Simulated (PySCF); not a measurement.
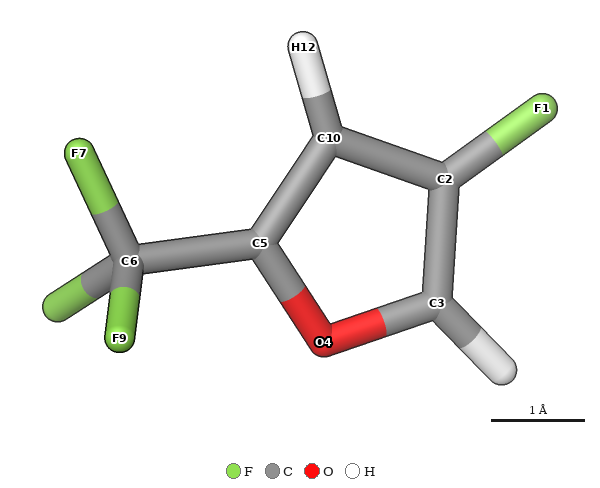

Figure 1. The input geometry (stick view, seen at a tilt; atoms are numbered from 1 in the order of the input). Bond lengths as drawn: C–C 1.37 to 1.49 Å, C–F 1.33 to 1.34 Å, C–H 1.07 Å and C–O 1.34 Å.

Spin–spin coupling calculation of C₅H₂F₄O

System: C₅H₂F₄O.
Method: PBE0/def2-SVP indirect spin-spin coupling, non-relativistic, IEF-PCM benzene (PySCF 2.14.0).

The geometry comes from this level: GFN2-xTB. It belongs to a series of runs on one base structure; here: solvent benzene; PBE0/def2-SVP. Figures and captions count atoms from 1; the log counts them from 0 in places.

The input
```
{"job": {"kind": "j", "xc": "PBE0", "basis": "def2-SVP", "solvent": "benzene"}, "charge": 0, "multiplicity": 1}
F      2.978529     0.774341    -0.261424
C      1.773630     0.239244    -0.102016
C      1.496915    -1.057845     0.222520
O      0.171312    -1.223580     0.293927
C     -0.400068    -0.038413     0.016795
C     -1.891561     0.057388     0.027635
F     -2.290874     1.299245    -0.268059
F     -2.466635    -0.762305    -0.863694
F     -2.418715    -0.249774     1.221337
C      0.541218     0.918128    -0.239615
H      2.125770    -1.903345     0.414487
H      0.381677     1.946229    -0.487921
```

The first line tells a small driver script what to run in PySCF; the rest is the geometry in Å.

Run on 1 CPU thread, shared host.

Launch command:
```bash
OMP_NUM_THREADS=1 python <driver script> task.json out
```

What the program printed
```
coarse grid: 12104 points
cycle   1  E = -664.8510393667  dE =  2.065e+00  |g| = 1.017e+00  |ddm| = 4.164e+00
cycle   2  E = -664.6582447587  dE =  1.928e-01  |g| = 1.498e+00  |ddm| = 1.874e+00
cycle   3  E = -665.0315316449  dE = -3.733e-01  |g| = 9.198e-02  |ddm| = 1.163e+00
cycle   4  E = -665.0325096452  dE = -9.780e-04  |g| = 6.365e-02  |ddm| = 1.388e-01
cycle   5  E = -665.0334403005  dE = -9.307e-04  |g| = 1.042e-02  |ddm| = 6.483e-02
cycle   6  E = -665.0334592586  dE = -1.896e-05  |g| = 4.698e-03  |ddm| = 1.365e-02
cycle   7  E = -665.0334640401  dE = -4.781e-06  |g| = 1.117e-03  |ddm| = 4.999e-03
final grid: 124408 points
cycle   8  E = -665.1283781057  dE = -3.144e-05  |g| = 9.512e-03  |ddm| = 3.059e-02
cycle   9  E = -665.1283552626  dE =  2.284e-05  |g| = 1.482e-02  |ddm| = 1.799e-02
cycle  10  E = -665.1283949915  dE = -3.973e-05  |g| = 1.246e-03  |ddm| = 1.092e-02
cycle  11  E = -665.1283953265  dE = -3.350e-07  |g| = 3.346e-04  |ddm| = 1.427e-03
cycle  12  E = -665.1283953487  dE = -2.214e-08  |g| = 9.181e-05  |ddm| = 4.040e-04
cycle  13  E = -665.1283953504  dE = -1.696e-09  |g| = 2.556e-05  |ddm| = 1.082e-04
cycle  14  E = -665.1283953505  dE = -1.369e-10  |g| = 1.066e-05  |ddm| = 3.479e-05
```

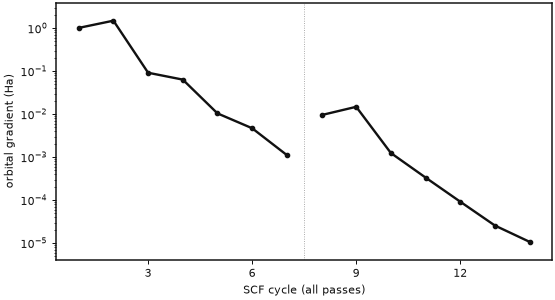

Figure 2. Convergence of the self-consistent field: orbital gradient against the SCF cycle. The dotted line marks the change from a coarse to the final integration grid. The first 7 cycles use a coarse grid, the final grid takes over at cycle 8, and the field converges after 14 cycles in all.

```
converged SCF energy = -665.1283953505

Indirect spin-spin couplings (Hz)
  i      j    bonds     total        FC       PSO       DSO        SD
  0 F    1 C    1   -435.481  -440.648     1.135     1.053     2.978
  0 F    2 C    2     87.445    95.069   -15.144    -0.128     7.648
  0 F    3 O    3     11.936     2.712    10.344     0.212    -1.332
  0 F    4 C    3      8.753    14.115    -1.975    -0.290    -3.097
  0 F    5 C    4      4.966     4.684     0.234    -0.164     0.211
  0 F    6 F    5     -2.126    -0.824    -0.155    -0.596    -0.552
  0 F    7 F    5     -1.428    -2.551     0.937    -0.790     0.976
  0 F    8 F    5     -1.453    -2.576     0.935    -0.790     0.979
  0 F    9 C    2     56.330    64.998   -10.755    -0.106     2.194
  0 F   10 H    3     -8.881    -7.448    -0.705    -0.650    -0.078
  0 F   11 H    3     -0.371     1.326    -1.104    -0.410    -0.183
  1 C    6 F    4     -1.045    -0.727     0.061    -0.134    -0.245
  1 C    7 F    4     -2.398    -2.546     0.117    -0.174     0.205
  1 C    8 F    4     -2.418    -2.566     0.117    -0.174     0.205
  1 C   10 H    2      4.950     6.089    -0.813    -0.326         -
  1 C   11 H    2     -3.967    -3.224    -0.563    -0.179         -
  2 C    6 F    4      3.807     2.335     0.973    -0.298     0.797
  2 C    7 F    4      7.455     8.708    -0.269    -0.229    -0.756
  2 C    8 F    4      7.466     8.720    -0.268    -0.229    -0.758
  2 C   10 H    1    281.335   280.739    -0.553     1.150         -
  2 C   11 H    3      5.723     5.998     0.266    -0.541         -
  3 O    6 F    3    -10.256    -8.170    -1.203     0.165    -1.048
  3 O    7 F    3      3.889     2.951     0.726    -0.077     0.289
  3 O    8 F    3      3.978     3.040     0.725    -0.076     0.289
  3 O   10 H    2    -20.306   -21.139     0.701     0.132         -
  3 O   11 H    3     -2.813    -3.169     0.054     0.302         -
  4 C    6 F    2    110.471   112.213    -1.640     0.293    -0.396
  4 C    7 F    2     67.202    65.970    -1.038     0.262     2.009
  4 C    8 F    2     67.196    65.957    -1.035     0.262     2.012
  4 C   10 H    3      7.180     7.478     0.282    -0.580         -
  4 C   11 H    2      0.155     1.359    -1.061    -0.143         -
  5 C    6 F    1   -389.630  -370.367   -27.767     1.545     6.959
  5 C    7 F    1   -394.828  -375.167   -28.044     1.543     6.840
  5 C    8 F    1   -394.653  -375.015   -28.028     1.543     6.847
  5 C   10 H    4      1.361     1.375     0.248    -0.262         -
  5 C   11 H    3      1.380     1.293    -0.064     0.152         -
  6 F    7 F    2    379.315   332.285     0.655    -0.133    46.508
  6 F    8 F    2    382.652   335.751     0.513    -0.132    46.521
  6 F    9 C    3      0.008     0.623    -1.273     0.205     0.454
  6 F   10 H    5      2.145     2.310     1.029    -1.282     0.088
  6 F   11 H    4      2.834     2.715    -1.057     1.210    -0.034
  7 F    8 F    2    383.858   361.844   -22.929    -0.106    45.049
  7 F    9 C    3     13.577    13.869     1.389    -0.178    -1.503
  7 F   10 H    5     -3.993    -3.202     0.536    -0.881    -0.445
  7 F   11 H    4     -3.472    -3.035     1.093    -0.885    -0.644
  8 F    9 C    3     13.594    13.891     1.385    -0.178    -1.504
  8 F   10 H    5     -4.001    -3.210     0.537    -0.882    -0.446
  8 F   11 H    4     -3.481    -3.043     1.092    -0.884    -0.646
  9 C   10 H    3      5.195     5.518     0.249    -0.572         -
  9 C   11 H    1    249.989   249.175    -0.324     1.138         -
 10 H   11 H    4     -0.192     0.623     1.426    -2.242         -
```

Summary

```json
{"quantity": "outcome", "value": "converged"}
{"quantity": "total energy", "value": "−665.128395 hartree"}
{"quantity": "HOMO", "value": "−7.33 eV"}
{"quantity": "LUMO", "value": "−0.68 eV"}
{"quantity": "dipole moment", "value": "1.70 D"}
{"quantity": "wall time", "value": "22 s"}
{"quantity": "peak memory", "value": "0.79 GiB"}
```

Remarks

Settings chosen away from the usual ones: solvent benzene; PBE0/def2-SVP.

Hardware: one thread of Arm Neoverse V2. The machine was shared with other jobs.
